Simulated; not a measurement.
# A breaking trace: apex to apex contact, between Ir (111) faces with pyramids, part 5 of 7

Aim: conductance and force as the electrodes are drawn apart.

DFT PBE, plane waves, PAW; relaxation of a junction, electrodes held but for their tips (the session's first sound run).

So far, conductance of the junction (G₀): step 3 (transmission between the leads, displacement 0 Å) 1.14; step 5 (displacement 0.3 Å) 1.01; step 7 (displacement 0.6 Å) 0.991; step 9 (displacement 0.9 Å) 0.913.

### 10. Relaxation of the scattering region, displacement 1.2 Å

This step: DFT PBE, plane waves, PAW; relaxation of a junction, electrodes held but for their tips.

The electrodes are moved to a displacement of 1.2 Å, starting from the last relaxed geometry, with the added length put in thirds behind each tip atom and into one gap between the tips; the free atoms then relax.

The cell differs from the one that the last finished run ended in (c 23.159 → 23.459 Å).

input.yaml reads:

```yaml
crystal:
  lattice:
    - [8.2095097296, 0.0, 0.0]
    - [4.1047548648, 7.1096439784, 0.0]
    - [0.0, 0.0, 23.4591544189]
  atoms:
    - { symbol: Ir, position: [0.722222222, 0.722222222, 0.0] }
    - { symbol: Ir, position: [0.722222222, 0.055555556, 0.0] }
    - { symbol: Ir, position: [0.722222222, 0.388888889, 0.0] }
    - { symbol: Ir, position: [0.055555556, 0.722222222, 0.0] }
    - { symbol: Ir, position: [0.055555556, 0.055555556, 0.0] }
    - { symbol: Ir, position: [0.055555556, 0.388888889, 0.0] }
    - { symbol: Ir, position: [0.388888889, 0.722222222, 0.0] }
    - { symbol: Ir, position: [0.388888889, 0.055555556, 0.0] }
    - { symbol: Ir, position: [0.388888889, 0.388888889, 0.0] }
    - { symbol: Ir, position: [0.833333333, 0.833333333, 0.095244077] }
    - { symbol: Ir, position: [0.833333333, 0.166666667, 0.095244077] }
    - { symbol: Ir, position: [0.833333333, 0.5, 0.095244077] }
    - { symbol: Ir, position: [0.166666667, 0.833333333, 0.095244077] }
    - { symbol: Ir, position: [0.166666667, 0.166666667, 0.095244077] }
    - { symbol: Ir, position: [0.166666667, 0.5, 0.095244077] }
    - { symbol: Ir, position: [0.5, 0.833333333, 0.095244077] }
    - { symbol: Ir, position: [0.5, 0.166666667, 0.095244077] }
    - { symbol: Ir, position: [0.5, 0.5, 0.095244077] }
    - { symbol: Ir, position: [0.944444444, 0.944444444, 0.190488156] }
    - { symbol: Ir, position: [0.944444444, 0.277777778, 0.190488156] }
    - { symbol: Ir, position: [0.944444444, 0.611111111, 0.190488156] }
    - { symbol: Ir, position: [0.277777778, 0.944444444, 0.190488156] }
    - { symbol: Ir, position: [0.277777778, 0.277777778, 0.190488156] }
    - { symbol: Ir, position: [0.277777778, 0.611111111, 0.190488156] }
    - { symbol: Ir, position: [0.611111111, 0.944444444, 0.190488156] }
    - { symbol: Ir, position: [0.611111111, 0.277777778, 0.190488156] }
    - { symbol: Ir, position: [0.611111111, 0.611111111, 0.190488156] }
    - { symbol: Ir, position: [0.396575916, 0.396575916, 0.28013804] }
    - { symbol: Ir, position: [0.706848168, 0.396575916, 0.28013804] }
    - { symbol: Ir, position: [0.396575916, 0.706848168, 0.28013804] }
    - { symbol: Ir, position: [0.5, 0.5, 0.372105327] }
    - { symbol: Ir, position: [0.5, 0.5, 0.532650594] }
    - { symbol: Ir, position: [0.603424084, 0.603424084, 0.624617882] }
    - { symbol: Ir, position: [0.293151832, 0.603424084, 0.624617882] }
    - { symbol: Ir, position: [0.603424084, 0.293151832, 0.624617882] }
    - { symbol: Ir, position: [0.388888889, 0.388888889, 0.714267766] }
    - { symbol: Ir, position: [0.388888889, 0.722222222, 0.714267766] }
    - { symbol: Ir, position: [0.388888889, 0.055555556, 0.714267766] }
    - { symbol: Ir, position: [0.722222222, 0.388888889, 0.714267766] }
    - { symbol: Ir, position: [0.722222222, 0.722222222, 0.714267766] }
    - { symbol: Ir, position: [0.722222222, 0.055555556, 0.714267766] }
    - { symbol: Ir, position: [0.055555556, 0.388888889, 0.714267766] }
    - { symbol: Ir, position: [0.055555556, 0.722222222, 0.714267766] }
    - { symbol: Ir, position: [0.055555556, 0.055555556, 0.714267766] }
    - { symbol: Ir, position: [0.5, 0.5, 0.809511844] }
    - { symbol: Ir, position: [0.5, 0.833333333, 0.809511844] }
    - { symbol: Ir, position: [0.5, 0.166666667, 0.809511844] }
    - { symbol: Ir, position: [0.833333333, 0.5, 0.809511844] }
    - { symbol: Ir, position: [0.833333333, 0.833333333, 0.809511844] }
    - { symbol: Ir, position: [0.833333333, 0.166666667, 0.809511844] }
    - { symbol: Ir, position: [0.166666667, 0.5, 0.809511844] }
    - { symbol: Ir, position: [0.166666667, 0.833333333, 0.809511844] }
    - { symbol: Ir, position: [0.166666667, 0.166666667, 0.809511844] }
    - { symbol: Ir, position: [0.611111111, 0.611111111, 0.904755922] }
    - { symbol: Ir, position: [0.611111111, 0.944444444, 0.904755922] }
    - { symbol: Ir, position: [0.611111111, 0.277777778, 0.904755922] }
    - { symbol: Ir, position: [0.944444444, 0.611111111, 0.904755922] }
    - { symbol: Ir, position: [0.944444444, 0.944444444, 0.904755922] }
    - { symbol: Ir, position: [0.944444444, 0.277777778, 0.904755922] }
    - { symbol: Ir, position: [0.277777778, 0.611111111, 0.904755922] }
    - { symbol: Ir, position: [0.277777778, 0.944444444, 0.904755922] }
    - { symbol: Ir, position: [0.277777778, 0.277777778, 0.904755922] }
kpoints:
  mp_grid: { grid: [2, 2, 1] }
scf:
  occupations: { method: fermi_dirac, width: 0.1 }
hamiltonian:
  xc: pbe
relax:
  constraints:
    - { sites: [0, 1, 2, 3, 4, 5, 6, 7, 8, 9, 10, 11, 12, 13, 14, 15, 16, 17, 18, 19, 20, 21, 22, 23, 24, 25, 26, 35, 36, 37, 38, 39, 40, 41, 42, 43, 44, 45, 46, 47, 48, 49, 50, 51, 52, 53, 54, 55, 56, 57, 58, 59, 60, 61] }
  f_tol: 0.05
  max_steps: 45
```

Launch:

```console
$ dft run input.yaml --threads 16 --pin off --max-ram 61440MiB --backend cuda --events-out ev --progress --plain --runs-dir out --max-vram 78GiB
```

Numbers of over 12 decimals in the logs are rounded to 6 here.

The program printed:

```text
[...]
Crystal: 62 atoms, lattice volume = 1369.233 Å³
Basis set: ecut = 420 eV, 26797 PW (Γ), exchange–correlation on 120×120×320 points (8 copies of the dense FFT grid, shifted against one another)
Bands: 633, of which v1, the nominal top of the filled ones, is band 527 counted from 1 (526 counted from 0)
Symmetry: 12 space group operations
[...]
k-points: 2 of 4
[...]
- { symbol: Ir, position: [0.055556, 0.388889, -1.6129032305533722e-10] }
    - { symbol: Ir, position: [0.388888889, 0.722222222, -1.6129032305533722e-10] }
    - { symbol: Ir, position: [0.388889, 0.055556, -1.6129032305533722e-10] }
    - { symbol: Ir, position: [0.388889, 0.388888889, -1.6129032305533722e-10] }
[...]
- { symbol: Ir, position: [0.944444, 0.277777778, 0.904756] }
    - { symbol: Ir, position: [0.277777778, 0.611111, 0.904756] }
    - { symbol: Ir, position: [0.277777778, 0.944444444, 0.904756] }
    - { symbol: Ir, position: [0.277778, 0.277777778, 0.904756] }
[key lines of the parts left out:]
SCF converged after 7 iterations
```

Run time: 3.3 s. Hardware: 1 × NVIDIA GB200 with 16 threads of Arm Neoverse V2, shared host; peak memory 1.6 GiB.

The largest force component on a free atom ends at 0.011 eV/Å, under the limit of 0.05. The apex atoms end 4.01 Å apart.

### 11. Transmission, displacement 1.2 Å

This step: DFT PBE, plane waves, PAW; transmission of a junction between electrodes.

The transmission is computed for this geometry in the same way.

input.yaml reads:

```yaml
crystal:
  lattice:
    - [8.2095097296, 0.0, 0.0]
    - [4.1047548648, 7.1096439784, 0.0]
    - [0.0, 0.0, 23.4591544189]
  atoms:
    - { symbol: Ir, position: [0.722222222, 0.722222222, -2.0e-10] }
    - { symbol: Ir, position: [0.722222222, 0.055555556, -2.0e-10] }
    - { symbol: Ir, position: [0.722222222, 0.388888889, -2.0e-10] }
    - { symbol: Ir, position: [0.055555556, 0.722222222, -2.0e-10] }
    - { symbol: Ir, position: [0.0555555557, 0.0555555557, -2.0e-10] }
    - { symbol: Ir, position: [0.0555555557, 0.3888888887, -2.0e-10] }
    - { symbol: Ir, position: [0.388888889, 0.722222222, -2.0e-10] }
    - { symbol: Ir, position: [0.3888888887, 0.0555555557, -2.0e-10] }
    - { symbol: Ir, position: [0.388888889, 0.388888889, -2.0e-10] }
    - { symbol: Ir, position: [0.8333333333, 0.8333333333, 0.0952440773] }
    - { symbol: Ir, position: [0.833333333, 0.166666667, 0.0952440773] }
    - { symbol: Ir, position: [0.833333333, 0.5, 0.0952440773] }
    - { symbol: Ir, position: [0.166666667, 0.833333333, 0.0952440773] }
    - { symbol: Ir, position: [0.1666666667, 0.1666666667, 0.0952440773] }
    - { symbol: Ir, position: [0.166666667, 0.5, 0.0952440773] }
    - { symbol: Ir, position: [0.5, 0.833333333, 0.0952440773] }
    - { symbol: Ir, position: [0.5, 0.166666667, 0.0952440773] }
    - { symbol: Ir, position: [0.5, 0.5, 0.0952440773] }
    - { symbol: Ir, position: [0.9444444443, 0.9444444443, 0.1904881558] }
    - { symbol: Ir, position: [0.944444444, 0.277777778, 0.1904881558] }
    - { symbol: Ir, position: [0.9444444443, 0.6111111113, 0.1904881558] }
    - { symbol: Ir, position: [0.277777778, 0.944444444, 0.1904881558] }
    - { symbol: Ir, position: [0.277777778, 0.277777778, 0.1904881558] }
    - { symbol: Ir, position: [0.277777778, 0.611111111, 0.1904881558] }
    - { symbol: Ir, position: [0.6111111113, 0.9444444443, 0.1904881558] }
    - { symbol: Ir, position: [0.611111111, 0.277777778, 0.1904881558] }
    - { symbol: Ir, position: [0.611111111, 0.611111111, 0.1904881558] }
    - { symbol: Ir, position: [0.3962632739, 0.3962632739, 0.2796330113] }
    - { symbol: Ir, position: [0.7074734523, 0.3962632739, 0.2796330113] }
    - { symbol: Ir, position: [0.3962632739, 0.7074734523, 0.2796330113] }
    - { symbol: Ir, position: [0.5, 0.5, 0.3668363019] }
    - { symbol: Ir, position: [0.5, 0.5, 0.5379196198] }
    - { symbol: Ir, position: [0.6037367261, 0.6037367261, 0.6251229104] }
    - { symbol: Ir, position: [0.2925265477, 0.6037367261, 0.6251229104] }
    - { symbol: Ir, position: [0.6037367261, 0.2925265477, 0.6251229104] }
    - { symbol: Ir, position: [0.388888889, 0.388888889, 0.7142677658] }
    - { symbol: Ir, position: [0.388888889, 0.722222222, 0.7142677658] }
    - { symbol: Ir, position: [0.3888888887, 0.0555555557, 0.7142677658] }
    - { symbol: Ir, position: [0.722222222, 0.388888889, 0.7142677658] }
    - { symbol: Ir, position: [0.722222222, 0.722222222, 0.7142677658] }
    - { symbol: Ir, position: [0.722222222, 0.055555556, 0.7142677658] }
    - { symbol: Ir, position: [0.0555555557, 0.3888888887, 0.7142677658] }
    - { symbol: Ir, position: [0.055555556, 0.722222222, 0.7142677658] }
    - { symbol: Ir, position: [0.0555555557, 0.0555555557, 0.7142677658] }
    - { symbol: Ir, position: [0.5, 0.5, 0.8095118443] }
    - { symbol: Ir, position: [0.5, 0.833333333, 0.8095118443] }
    - { symbol: Ir, position: [0.5, 0.166666667, 0.8095118443] }
    - { symbol: Ir, position: [0.833333333, 0.5, 0.8095118443] }
    - { symbol: Ir, position: [0.8333333333, 0.8333333333, 0.8095118443] }
    - { symbol: Ir, position: [0.833333333, 0.166666667, 0.8095118443] }
    - { symbol: Ir, position: [0.166666667, 0.5, 0.8095118443] }
    - { symbol: Ir, position: [0.166666667, 0.833333333, 0.8095118443] }
    - { symbol: Ir, position: [0.1666666667, 0.1666666667, 0.8095118443] }
    - { symbol: Ir, position: [0.611111111, 0.611111111, 0.9047559218] }
    - { symbol: Ir, position: [0.6111111113, 0.9444444443, 0.9047559218] }
    - { symbol: Ir, position: [0.611111111, 0.277777778, 0.9047559218] }
    - { symbol: Ir, position: [0.9444444443, 0.6111111113, 0.9047559218] }
    - { symbol: Ir, position: [0.9444444443, 0.9444444443, 0.9047559218] }
    - { symbol: Ir, position: [0.944444444, 0.277777778, 0.9047559218] }
    - { symbol: Ir, position: [0.277777778, 0.611111111, 0.9047559218] }
    - { symbol: Ir, position: [0.277777778, 0.944444444, 0.9047559218] }
    - { symbol: Ir, position: [0.277777778, 0.277777778, 0.9047559218] }
kpoints:
  mp_grid: { grid: [4, 4, 1] }
scf:
  occupations: { method: fermi_dirac, width: 0.1 }
hamiltonian:
  xc: pbe
output:
  transmission:
    leads: [[53, 0]]
    e_range: [-0.42, 0.42]
    de: 0.035
    kmesh: [4, 4]
  write_potential: true
  write_density: true
  volumetric_format: npy
```

The program printed:

```text
[...]
Crystal: 62 atoms, lattice volume = 1369.233 Å³
Basis set: ecut = 420 eV, 26797 PW (Γ)
Bands: 633, of which v1, the nominal top of the filled ones, is band 527 counted from 1 (526 counted from 0)
Symmetry: 12 space group operations
[...]
k-points: 4 of 16
[...]
transmission: 160 of 160 steps passed
[...]
SCF converged after 11 iterations
[...]
--- Transmission ---
  basis      : 511 plane waves across, 40 finite elements along
  points     : 4, standing for a mesh of 4 x 4
  on the GPU : 4 of these points
[...]
filled         : 34.8 meV under the level at which it is neutral
    channels       : 1.325000e1 a spin
[...]
junction   : crystal 0 to crystal 0, -0.42 to 20.81 Å
    transmission   : 7.333240e-1 a spin
[...]
resistance     : 9.6702e-3 Ω µm² beyond half of each lead's own
```

Elapsed: 79 s, on 1 × NVIDIA GB200 with 16 threads; peak memory 6.2 GiB.

Transmission, one spin against energy, zero at the Fermi level:

| energy (eV) | transmission, one spin |
| --- | --- |
| -0.420 | 0.340 |
| -0.350 | 0.375 |
| -0.280 | 0.582 |
| -0.210 | 0.782 |
| -0.175 | 0.840 |
| -0.105 | 0.889 |
| -0.035 | 0.819 |
| 0.000 | 0.733 |
| 0.035 | 0.652 |
| 0.105 | 0.612 |
| 0.175 | 0.676 |
| 0.210 | 0.823 |
| 0.280 | 0.770 |
| 0.350 | 0.780 |
| 0.420 | 1.04 |

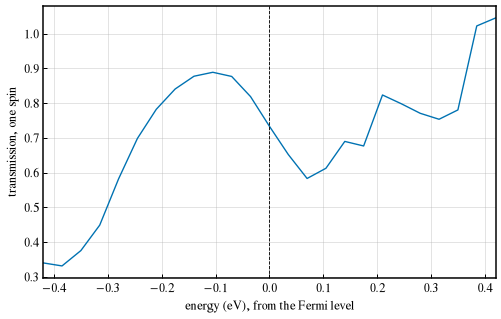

Transmission, one spin, plotted against energy.

The conductance is 0.735 G₀. The conductance is 0.81 times that of the last run that gave one. The lead's Hamiltonian steps by 42.6 meV, which the program calls too much for a lead. The largest term of the program's error estimate is 56 %, from band edges of the leads and from resonances.

### 12. Relaxing the junction, displacement 1.5 Å

This step: DFT PBE, plane waves, PAW; relaxation of a junction, electrodes held but for their tips.

The electrodes are moved to a displacement of 1.5 Å, starting from the last relaxed geometry, with the added length put in thirds behind each tip atom and into one gap between the tips; the free atoms then relax.

The cell differs from the one that the last finished run ended in (c 23.459 → 23.759 Å).

input.yaml reads:

```yaml
crystal:
  lattice:
    - [8.2095097296, 0.0, 0.0]
    - [4.1047548648, 7.1096439784, 0.0]
    - [0.0, 0.0, 23.7591544189]
  atoms:
    - { symbol: Ir, position: [0.722222222, 0.722222222, 0.0] }
    - { symbol: Ir, position: [0.722222222, 0.055555556, 0.0] }
    - { symbol: Ir, position: [0.722222222, 0.388888889, 0.0] }
    - { symbol: Ir, position: [0.055555556, 0.722222222, 0.0] }
    - { symbol: Ir, position: [0.055555556, 0.055555556, 0.0] }
    - { symbol: Ir, position: [0.055555556, 0.388888889, 0.0] }
    - { symbol: Ir, position: [0.388888889, 0.722222222, 0.0] }
    - { symbol: Ir, position: [0.388888889, 0.055555556, 0.0] }
    - { symbol: Ir, position: [0.388888889, 0.388888889, 0.0] }
    - { symbol: Ir, position: [0.833333333, 0.833333333, 0.094041458] }
    - { symbol: Ir, position: [0.833333333, 0.166666667, 0.094041458] }
    - { symbol: Ir, position: [0.833333333, 0.5, 0.094041458] }
    - { symbol: Ir, position: [0.166666667, 0.833333333, 0.094041458] }
    - { symbol: Ir, position: [0.166666667, 0.166666667, 0.094041458] }
    - { symbol: Ir, position: [0.166666667, 0.5, 0.094041458] }
    - { symbol: Ir, position: [0.5, 0.833333333, 0.094041458] }
    - { symbol: Ir, position: [0.5, 0.166666667, 0.094041458] }
    - { symbol: Ir, position: [0.5, 0.5, 0.094041458] }
    - { symbol: Ir, position: [0.944444444, 0.944444444, 0.188082917] }
    - { symbol: Ir, position: [0.944444444, 0.277777778, 0.188082917] }
    - { symbol: Ir, position: [0.944444444, 0.611111111, 0.188082917] }
    - { symbol: Ir, position: [0.277777778, 0.944444444, 0.188082917] }
    - { symbol: Ir, position: [0.277777778, 0.277777778, 0.188082917] }
    - { symbol: Ir, position: [0.277777778, 0.611111111, 0.188082917] }
    - { symbol: Ir, position: [0.611111111, 0.944444444, 0.188082917] }
    - { symbol: Ir, position: [0.611111111, 0.277777778, 0.188082917] }
    - { symbol: Ir, position: [0.611111111, 0.611111111, 0.188082917] }
    - { symbol: Ir, position: [0.396263274, 0.396263274, 0.276102166] }
    - { symbol: Ir, position: [0.707473452, 0.396263274, 0.276102166] }
    - { symbol: Ir, position: [0.396263274, 0.707473452, 0.276102166] }
    - { symbol: Ir, position: [0.5, 0.5, 0.36641327] }
    - { symbol: Ir, position: [0.5, 0.5, 0.539545272] }
    - { symbol: Ir, position: [0.603736726, 0.603736726, 0.629856375] }
    - { symbol: Ir, position: [0.292526548, 0.603736726, 0.629856375] }
    - { symbol: Ir, position: [0.603736726, 0.292526548, 0.629856375] }
    - { symbol: Ir, position: [0.388888889, 0.388888889, 0.717875624] }
    - { symbol: Ir, position: [0.388888889, 0.722222222, 0.717875624] }
    - { symbol: Ir, position: [0.388888889, 0.055555556, 0.717875624] }
    - { symbol: Ir, position: [0.722222222, 0.388888889, 0.717875624] }
    - { symbol: Ir, position: [0.722222222, 0.722222222, 0.717875624] }
    - { symbol: Ir, position: [0.722222222, 0.055555556, 0.717875624] }
    - { symbol: Ir, position: [0.055555556, 0.388888889, 0.717875624] }
    - { symbol: Ir, position: [0.055555556, 0.722222222, 0.717875624] }
    - { symbol: Ir, position: [0.055555556, 0.055555556, 0.717875624] }
    - { symbol: Ir, position: [0.5, 0.5, 0.811917083] }
    - { symbol: Ir, position: [0.5, 0.833333333, 0.811917083] }
    - { symbol: Ir, position: [0.5, 0.166666667, 0.811917083] }
    - { symbol: Ir, position: [0.833333333, 0.5, 0.811917083] }
    - { symbol: Ir, position: [0.833333333, 0.833333333, 0.811917083] }
    - { symbol: Ir, position: [0.833333333, 0.166666667, 0.811917083] }
    - { symbol: Ir, position: [0.166666667, 0.5, 0.811917083] }
    - { symbol: Ir, position: [0.166666667, 0.833333333, 0.811917083] }
    - { symbol: Ir, position: [0.166666667, 0.166666667, 0.811917083] }
    - { symbol: Ir, position: [0.611111111, 0.611111111, 0.905958541] }
    - { symbol: Ir, position: [0.611111111, 0.944444444, 0.905958541] }
    - { symbol: Ir, position: [0.611111111, 0.277777778, 0.905958541] }
    - { symbol: Ir, position: [0.944444444, 0.611111111, 0.905958541] }
    - { symbol: Ir, position: [0.944444444, 0.944444444, 0.905958541] }
    - { symbol: Ir, position: [0.944444444, 0.277777778, 0.905958541] }
    - { symbol: Ir, position: [0.277777778, 0.611111111, 0.905958541] }
    - { symbol: Ir, position: [0.277777778, 0.944444444, 0.905958541] }
    - { symbol: Ir, position: [0.277777778, 0.277777778, 0.905958541] }
kpoints:
  mp_grid: { grid: [2, 2, 1] }
scf:
  occupations: { method: fermi_dirac, width: 0.1 }
hamiltonian:
  xc: pbe
relax:
  constraints:
    - { sites: [0, 1, 2, 3, 4, 5, 6, 7, 8, 9, 10, 11, 12, 13, 14, 15, 16, 17, 18, 19, 20, 21, 22, 23, 24, 25, 26, 35, 36, 37, 38, 39, 40, 41, 42, 43, 44, 45, 46, 47, 48, 49, 50, 51, 52, 53, 54, 55, 56, 57, 58, 59, 60, 61] }
  f_tol: 0.05
  max_steps: 45
```

The program printed:

```text
[...]
Crystal: 62 atoms, lattice volume = 1386.743 Å³
Basis set: ecut = 420 eV, 27121 PW (Γ), exchange–correlation on 120×120×320 points (8 copies of the dense FFT grid, shifted against one another)
Bands: 633, of which v1, the nominal top of the filled ones, is band 527 counted from 1 (526 counted from 0)
Symmetry: 12 space group operations
[...]
k-points: 2 of 4
[...]
- { symbol: Ir, position: [0.055556, 0.055556, 1.612905105173903e-11] }
    - { symbol: Ir, position: [0.055556, 0.388889, 1.612905105173903e-11] }
    - { symbol: Ir, position: [0.388888889, 0.722222222, 1.612905105173903e-11] }
    - { symbol: Ir, position: [0.388889, 0.055556, 1.612905105173903e-11] }
[...]
- { symbol: Ir, position: [0.944444, 0.277777778, 0.905959] }
    - { symbol: Ir, position: [0.277777778, 0.611111, 0.905959] }
    - { symbol: Ir, position: [0.277777778, 0.944444444, 0.905959] }
    - { symbol: Ir, position: [0.277778, 0.277777778, 0.905959] }
[key lines of the parts left out:]
SCF converged after 7 iterations
```

It took 3.6 s on 1 × NVIDIA GB200 with 16 threads; peak memory 1.5 GiB.

The largest force component on a free atom ends at 0.013 eV/Å, under the limit of 0.05. The apex atoms end 4.34 Å apart.

(Part 5 of 7 ends here.)

[Logs are printed without paths, hosts, clocks, repeated set-up lines and the standing remarks that a program may print on its own settings, such as how far it seeks lower states.]

[Hosts, paths, dates, database ids (printed as entryN), source tags and the programs' standing remarks are cut or masked in the printed files.]
